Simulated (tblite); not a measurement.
# Saddle-point search of C5H6N2SSe

System: C5H6N2SSe, SMILES C=Cc1nsc([Se]C)n1.
Method: GFN2-xTB saddle search (eigenvector following) and harmonic vibrations, gas phase (tblite 0.8.0).

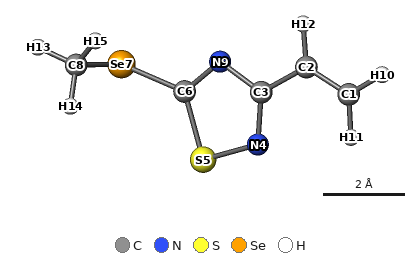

**Figure 1.** The structure as given in the input (ball-and-stick view, seen at a tilt; atoms are numbered from 1 in the order of the input).

## Results in brief

| quantity | value |
| --- | --- |
| outcome | converged |
| total energy | −707.2073 eV |
| point group | C1 |
| hardware | 1 CPU thread, shared host |
| wall time | 3.1 s |
| peak memory | 0.2 GiB |

## Input
```
{"job": {"xc": "GFN2-xTB", "basis": "xTB", "kind": "saddle"}, "charge": 0, "multiplicity": 1}
C      3.486699    -0.228687     0.351937
C      2.385285     0.274065    -0.191590
C      1.098744    -0.385720    -0.133114
N      0.908529    -1.529995     0.490605
S     -0.627437    -2.015042     0.349579
C     -1.012462    -0.585963    -0.594574
Se    -2.710321    -0.192792    -1.334265
C     -3.363669     0.899950     0.157838
N      0.023422     0.161584    -0.749946
H      4.435026     0.274625     0.279371
H      3.462933    -1.167915     0.878087
H      2.378810     1.209788    -0.731567
H     -4.336211     1.281631    -0.140971
H     -3.457447     0.282774     1.048426
H     -2.671903     1.721696     0.320182
```

The first line tells a small driver script what to run in tblite; the rest is the geometry in Å.

Launched with:
```bash
OMP_NUM_THREADS=1 python <driver script> task.json out
```

## What the program printed
```
step      E/eV     max force
  0    -707.20609   0.0345
  1    -707.20696   0.0977
  2    -707.20680   0.0393
  3    -707.20721   0.0243
  4    -707.20727   0.0328
  5    -707.20732   0.0086
  6    -707.20732   0.0000
lowest wavenumbers (cm-1): -58.4 62.3 106.7 118.1 147.5 202.8
```

## Trajectory as extended XYZ (Å, eV, eV/Å), 7 frames, from step=0 to step=6
```
15
Properties=species:S:1:pos:R:3:forces:R:3 step=0 energy=-707.20609
C     3.4867   -0.2287    0.3519    0.0290  -0.0180  -0.0050
C     2.3853    0.2741   -0.1916   -0.0230   0.0030  -0.0150
C     1.0987   -0.3857   -0.1331    0.0070   0.0000   0.0000
N     0.9085   -1.5300    0.4906   -0.0080  -0.0020   0.0090
S    -0.6274   -2.0150    0.3496   -0.0080  -0.0020  -0.0110
C    -1.0125   -0.5860   -0.5946   -0.0050   0.0010  -0.0020
Se   -2.7103   -0.1928   -1.3343   -0.0090  -0.0140   0.0060
C    -3.3637    0.8999    0.1578    0.0080   0.0080  -0.0080
N     0.0234    0.1616   -0.7499    0.0070   0.0040  -0.0060
H     4.4350    0.2746    0.2794   -0.0100   0.0160   0.0110
H     3.4629   -1.1679    0.8781   -0.0070   0.0070   0.0020
H     2.3788    1.2098   -0.7316    0.0040  -0.0020   0.0090
H    -4.3362    1.2816   -0.1410   -0.0090  -0.0080   0.0090
H    -3.4574    0.2828    1.0484    0.0060   0.0080  -0.0060
H    -2.6719    1.7217    0.3202    0.0180   0.0000   0.0070
15
Properties=species:S:1:pos:R:3:forces:R:3 step=1 energy=-707.20696
C     3.4650   -0.2151    0.3887   -0.0880   0.0160  -0.0360
C     2.3818    0.2574   -0.2205    0.0840  -0.0270   0.0420
C     1.0917   -0.3953   -0.1702   -0.0030  -0.0190   0.0110
N     0.8790   -1.5180    0.4860   -0.0010   0.0330  -0.0220
S    -0.6623   -1.9863    0.3429    0.0040   0.0210  -0.0120
C    -1.0183   -0.5779   -0.6443    0.0070   0.0040   0.0000
Se   -2.7180   -0.1582   -1.3643   -0.0030   0.0090   0.0260
C    -3.3320    0.8879    0.1795   -0.0350  -0.0130   0.0100
N     0.0301    0.1486   -0.8148   -0.0040  -0.0320   0.0190
H     4.4117    0.2932    0.3311   -0.0060   0.0010  -0.0020
H     3.4249   -1.1280    0.9606   -0.0100   0.0430  -0.0300
H     2.3934    1.1694   -0.8015    0.0100  -0.0360   0.0260
H    -4.3260    1.2569   -0.0653    0.0480  -0.0210   0.0110
H    -3.3738    0.2477    1.0595    0.0010   0.0270  -0.0440
H    -2.6472    1.7178    0.3327   -0.0040  -0.0040   0.0010
15
Properties=species:S:1:pos:R:3:forces:R:3 step=2 energy=-707.20680
C     3.4797   -0.2269    0.3623    0.0360  -0.0110   0.0100
C     2.3851    0.2671   -0.2017   -0.0340   0.0080  -0.0180
C     1.0960   -0.3875   -0.1457    0.0000  -0.0020   0.0000
N     0.8920   -1.5172    0.4998   -0.0030   0.0010   0.0020
S    -0.6471   -1.9925    0.3575   -0.0030  -0.0010  -0.0050
C    -1.0140   -0.5784   -0.6160   -0.0010  -0.0010   0.0000
Se   -2.7107   -0.1744   -1.3514   -0.0030  -0.0060  -0.0020
C    -3.3517    0.8915    0.1651    0.0100   0.0050  -0.0050
N     0.0293    0.1564   -0.7807    0.0030   0.0000  -0.0010
H     4.4271    0.2790    0.2965   -0.0020   0.0060   0.0050
H     3.4493   -1.1573    0.9024    0.0000  -0.0090   0.0100
H     2.3865    1.1952   -0.7539   -0.0020   0.0090  -0.0040
H    -4.3332    1.2666   -0.1105   -0.0130   0.0010   0.0020
H    -3.4237    0.2612    1.0481    0.0030  -0.0020   0.0060
H    -2.6645    1.7172    0.3283    0.0080   0.0010   0.0020
15
Properties=species:S:1:pos:R:3:forces:R:3 step=3 energy=-707.20721
C     3.4715   -0.2221    0.3775   -0.0220   0.0040  -0.0090
C     2.3841    0.2606   -0.2125    0.0210  -0.0070   0.0100
C     1.0936   -0.3913   -0.1602    0.0010  -0.0010   0.0000
N     0.8820   -1.5144    0.4945   -0.0010   0.0010  -0.0010
S    -0.6590   -1.9835    0.3513    0.0010   0.0010  -0.0020
C    -1.0162   -0.5752   -0.6343    0.0000   0.0010  -0.0010
Se   -2.7141   -0.1617   -1.3614   -0.0020   0.0010   0.0050
C    -3.3403    0.8882    0.1732   -0.0130  -0.0030   0.0060
N     0.0315    0.1523   -0.8033   -0.0010  -0.0020   0.0000
H     4.4186    0.2851    0.3175   -0.0020   0.0010   0.0000
H     3.4345   -1.1426    0.9353   -0.0030   0.0120  -0.0060
H     2.3926    1.1797   -0.7805    0.0030  -0.0090   0.0050
H    -4.3334    1.2516   -0.0793    0.0200  -0.0070   0.0060
H    -3.3854    0.2517    1.0546    0.0010   0.0120  -0.0160
H    -2.6600    1.7216    0.3275   -0.0030  -0.0030   0.0010
15
Properties=species:S:1:pos:R:3:forces:R:3 step=4 energy=-707.20727
C     3.4639   -0.2140    0.3886   -0.0310   0.0040  -0.0100
C     2.3824    0.2563   -0.2222    0.0300  -0.0070   0.0110
C     1.0919   -0.3955   -0.1711    0.0030   0.0020   0.0000
N     0.8780   -1.5158    0.4871    0.0000  -0.0030   0.0020
S    -0.6638   -1.9827    0.3449    0.0000  -0.0010   0.0010
C    -1.0181   -0.5768   -0.6449   -0.0010   0.0010  -0.0010
Se   -2.7172   -0.1557   -1.3644    0.0020   0.0030   0.0030
C    -3.3315    0.8859    0.1806    0.0120   0.0000  -0.0110
N     0.0311    0.1477   -0.8168   -0.0020   0.0020  -0.0010
H     4.4107    0.2939    0.3304    0.0000   0.0000  -0.0010
H     3.4219   -1.1242    0.9631   -0.0030   0.0170  -0.0120
H     2.3955    1.1658   -0.8058    0.0040  -0.0140   0.0110
H    -4.3199    1.2615   -0.0672   -0.0190   0.0060  -0.0040
H    -3.3818    0.2426    1.0553   -0.0010  -0.0130   0.0140
H    -2.6432    1.7109    0.3424    0.0070   0.0060  -0.0020
15
Properties=species:S:1:pos:R:3:forces:R:3 step=5 energy=-707.20732
C     3.4635   -0.2148    0.3882    0.0030   0.0010   0.0020
C     2.3822    0.2564   -0.2205   -0.0020   0.0000  -0.0020
C     1.0916   -0.3954   -0.1703    0.0000   0.0010   0.0000
N     0.8774   -1.5160    0.4875    0.0000  -0.0010   0.0000
S    -0.6643   -1.9828    0.3443    0.0000  -0.0010   0.0000
C    -1.0181   -0.5765   -0.6452    0.0000   0.0000   0.0000
Se   -2.7171   -0.1555   -1.3650   -0.0010   0.0000   0.0000
C    -3.3308    0.8865    0.1797   -0.0060  -0.0010   0.0040
N     0.0311    0.1480   -0.8162    0.0010   0.0010   0.0000
H     4.4103    0.2931    0.3306    0.0000   0.0000   0.0000
H     3.4214   -1.1259    0.9602    0.0000  -0.0020   0.0020
H     2.3954    1.1668   -0.8017    0.0000   0.0020  -0.0010
H    -4.3239    1.2550   -0.0637    0.0080  -0.0030   0.0010
H    -3.3722    0.2447    1.0569    0.0000   0.0050  -0.0060
H    -2.6465    1.7165    0.3351   -0.0020  -0.0010   0.0010
15
Properties=species:S:1:pos:R:3:forces:R:3 step=6 energy=-707.20732
C     3.4644   -0.2150    0.3877    0.0000   0.0000   0.0000
C     2.3828    0.2565   -0.2206    0.0000   0.0000   0.0000
C     1.0922   -0.3953   -0.1698    0.0000   0.0000   0.0000
N     0.8789   -1.5171    0.4864    0.0000   0.0000   0.0000
S    -0.6627   -1.9842    0.3437    0.0000   0.0000   0.0000
C    -1.0178   -0.5765   -0.6434    0.0000   0.0000   0.0000
Se   -2.7170   -0.1565   -1.3635    0.0000   0.0000   0.0000
C    -3.3325    0.8871    0.1795    0.0000   0.0000   0.0000
N     0.0310    0.1487   -0.8141    0.0000   0.0000   0.0000
H     4.4112    0.2928    0.3296    0.0000   0.0000   0.0000
H     3.4224   -1.1262    0.9596    0.0000   0.0000   0.0000
H     2.3958    1.1670   -0.8016    0.0000   0.0000   0.0000
H    -4.3243    1.2564   -0.0665    0.0000   0.0000   0.0000
H    -3.3766    0.2459    1.0568    0.0000   0.0000   0.0000
H    -2.6478    1.7164    0.3362    0.0000   0.0000   0.0000
```

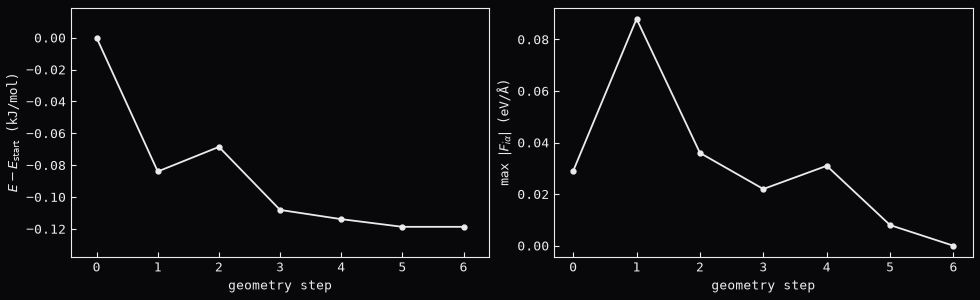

**Figure 2.** Progress of the saddle-point search, step by step (steps are counted from 0).

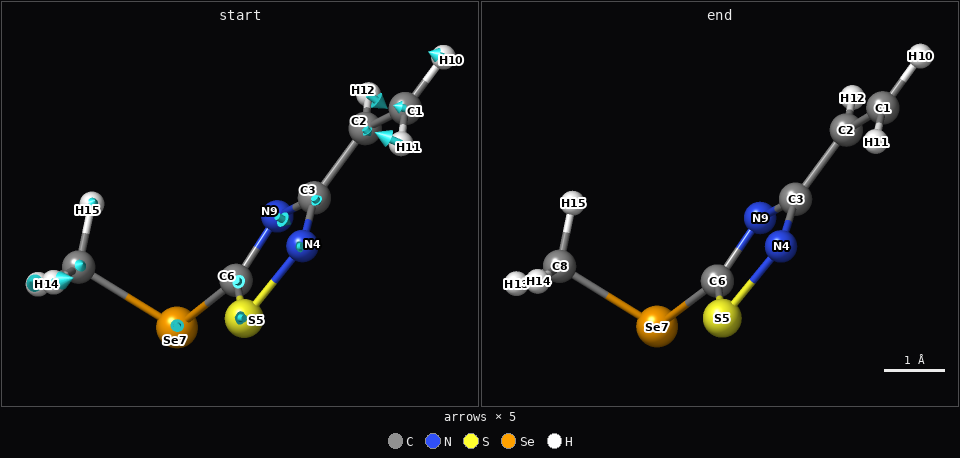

**Figure 3.** Before (left) and after (right) the saddle-point search, at one scale (ball-and-stick view, seen at a tilt). The teal arrows give the displacements, magnified 5 times. The energy falls by 0.12 kJ/mol in 6 geometry steps. The largest force component goes from 0.029 to under 0.0001 eV/Å. H11 moves most after the best rigid fit: 0.10 Å. Largest moves by element: H 0.10 Å, N 0.07 Å, C 0.05 Å, S 0.05 Å, Se 0.05 Å. (Atoms are counted from 1 in the order of the input.)

Hardware: one thread of Arm Neoverse V2. The machine was shared with other jobs.
